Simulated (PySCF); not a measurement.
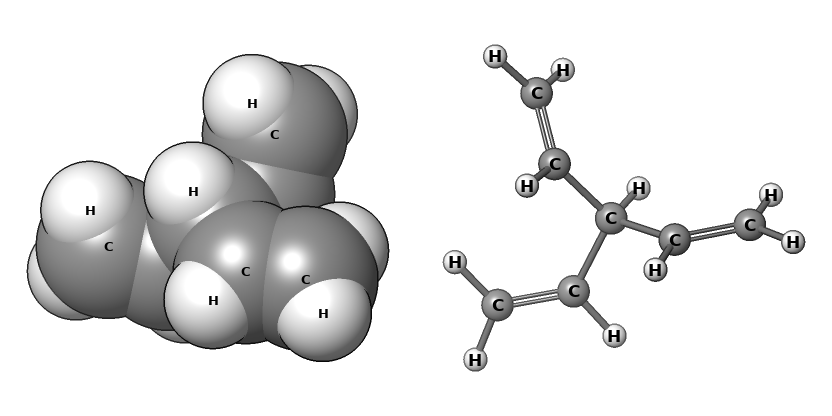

The same structure drawn twice, from different directions.

The computed structure is the end point of a PBE0-D3(BJ)/def2-SVP optimisation. No frequency run is at hand to confirm it as a minimum.

Give the formula.

Answer. C₇H₁₀, 17 atoms: 7 carbon and 10 hydrogen.

Name functional groups in it.

Answer. Among them: alkene.

Write the SMILES.

Answer. C=CC(C=C)C=C

Does it have rings?

Answer. It has no ring.

How many bonds of each kind are drawn?

Answer. 10 C–H, 6 C–C.

More results for the same structure follow; atom numbers are the same in all pictures, views and colours differ.

**Core levels**

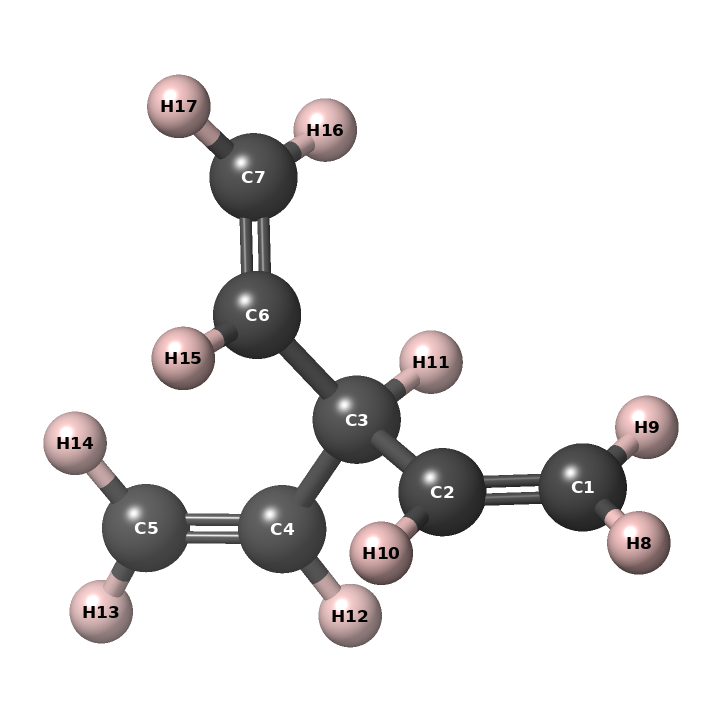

No frequency run is at hand to confirm it as a minimum. Method: delta-SCF UKS SCAN, pcX-2 on the ionised atom, pcseg-1 elsewhere, spin-free X2C (PySCF 2.14.0).

Give the core-electron binding energies (to vacuum) of C1 1s, C2 1s, C3 1s.

| atom | level | binding energy (eV) |
| --- | --- | --- |
| C1 | 1s | 290.1 |
| C2 | 1s | 290.4 |
| C3 | 1s | 290.9 |

**Charges**

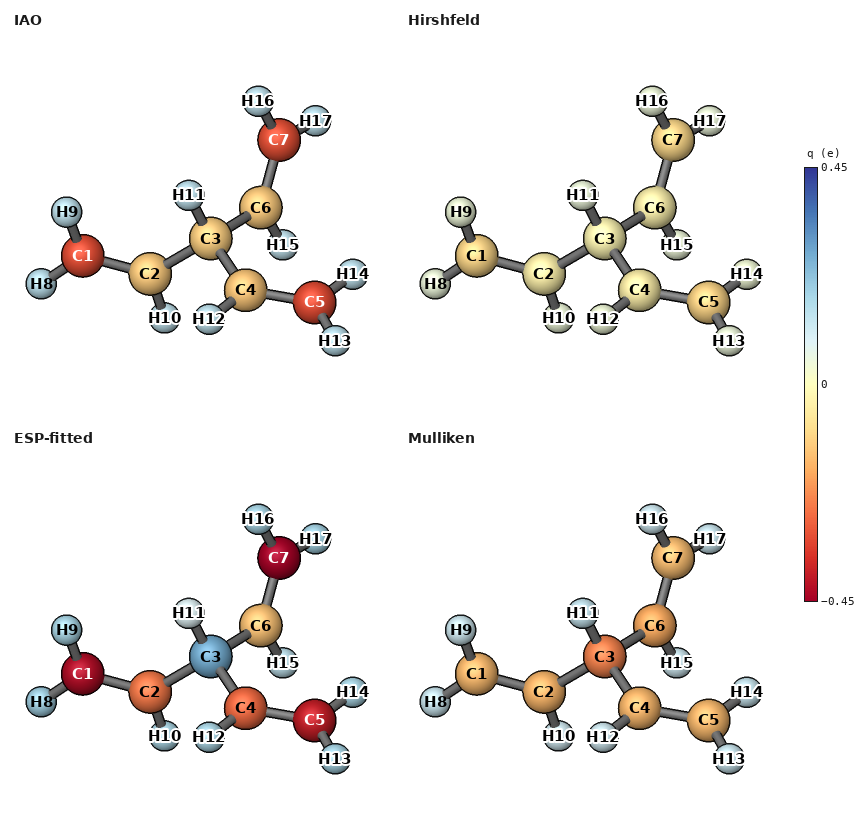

Atomic charges of one calculation by 4 schemes, on one colour scale. No frequency run is at hand to confirm it as a minimum. Computed with PBE0/pcSseg-1 (PySCF 2.14.0).

Which scheme gives the most polar picture (largest mean size of the charges)?

Answer. The ESP-fitted charges are the largest in size here, and the Hirshfeld charges the smallest.

On which atom do the schemes disagree most?

Answer. On C3 (from −0.24 to 0.27 e).

List the charges (e), one line for each set of equivalent atoms.

```tsv
atom	IAO	Hirshfeld	ESP-fitted	Mulliken
C1	−0.31	−0.10	−0.42	−0.15
C2	−0.12	−0.04	−0.25	−0.16
C3	−0.12	−0.02	0.27	−0.24
C4	−0.13	−0.04	−0.27	−0.16
C5	−0.32	−0.11	−0.39	−0.15
C6	−0.13	−0.03	−0.14	−0.18
C7	−0.31	−0.10	−0.44	−0.15
H8	0.15	0.05	0.19	0.12
H9	0.14	0.04	0.18	0.11
H10	0.14	0.04	0.17	0.11
H11	0.14	0.05	0.09	0.13
H12	0.14	0.04	0.17	0.11
H13	0.15	0.05	0.18	0.12
H14	0.15	0.04	0.18	0.13
H15	0.14	0.04	0.14	0.11
H16	0.14	0.04	0.18	0.12
H17	0.15	0.05	0.18	0.12
```

**Electronic properties**

No frequency run is at hand to confirm it as a minimum. Level of theory: mPW1PW91/pcSseg-1, gas phase (PySCF 2.14.0).

What is the dipole moment?

Answer. 0.07 D.

What is the LUMO energy (Kohn–Sham orbital)?

Answer. −0.31 eV.

Give the HOMO energy (Kohn–Sham orbital) at this level.

Answer. −7.40 eV.

Mulliken values depend strongly on the basis set and can even reverse the polarity of a bond.

Time and hardware: 4 timed runs behind this (inputs of 17 atoms) took 19 to 53 s of wall time each, on one thread (processor not recorded). For example: mPW1PW91/pcSseg-1 NMR shielding, 19 s; PBE0/pcSseg-1 NMR shielding, 20 s; PBE0-D3(BJ)/def2-SVP geometry optimisation, 40 s. Each time covers all that its run computed.
